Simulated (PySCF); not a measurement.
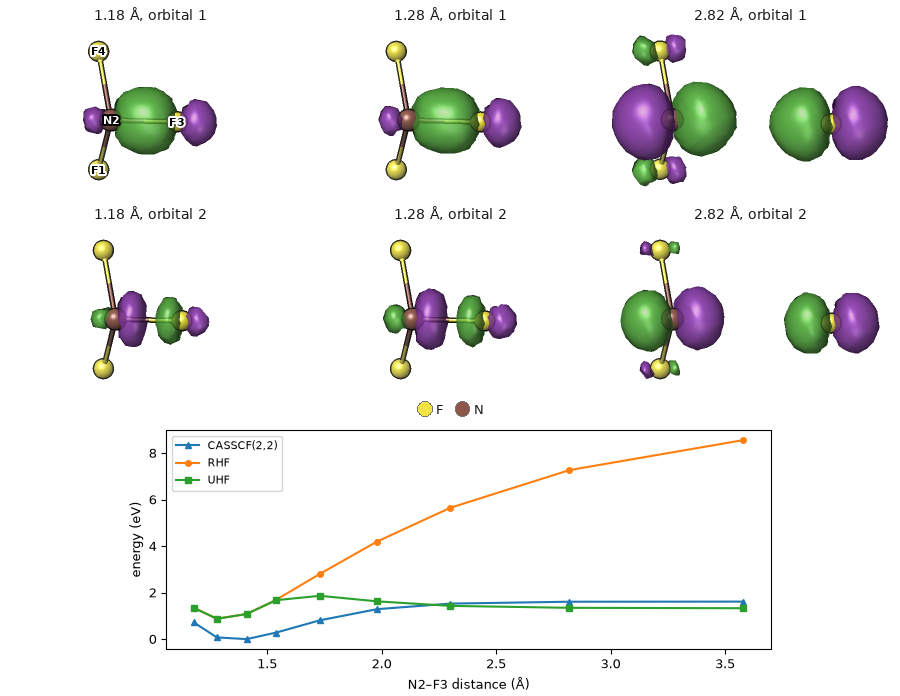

*F₃N, SMILES `FN(F)F`. Rigid stretch of the N2–F3 bond. The two CASSCF(2,2) natural orbitals nearest half filling (orbital 1 the more occupied). Below: energies along the scan, from the lowest point of the three curves.*

Computed with PySCF, def2-SVPD basis, geometry: GFN2-xTB. No frequency check shows the geometry to be a minimum.

Geometry (Å), atoms numbered from 1:

```
F1       1.1559   -0.4204    0.1190
N2       0.0000   -0.0000   -0.4588
F3      -0.9421   -0.7908    0.1189
F4      -0.2139    1.2113    0.1189
```

Question: How do the occupations change along the stretch?

Answer: 1.18 Å: 1.98 and 0.02; 1.28 Å: 1.97 and 0.03; 2.82 Å: 1.12 and 0.88. At the longest distance computed (3.58 Å) they are 1.01 and 0.99, and the effective number of unpaired electrons is 2.0.

Question: Where does the UHF solution part from RHF?

Answer: Between 1.41 Å (⟨S²⟩ = 0, the two coincide) and 1.54 Å (⟨S²⟩ = 0.13); at 3.58 Å ⟨S²⟩ is 1.02 and UHF lies 7.2 eV below RHF.

Question: How much energy does the stretch cost?

Answer: By CASSCF, 1.6 eV from the lowest point of the scan (1.41 Å) to 3.58 Å; RHF gives 7.7 eV from its own lowest point. The fragments aren't relaxed and dynamic correlation is missing, so this isn't a bond dissociation energy.

The PySCF run behind this (4 atoms in its input) needed 4.4 min on one thread of Arm Neoverse V1. The host was shared with other jobs.
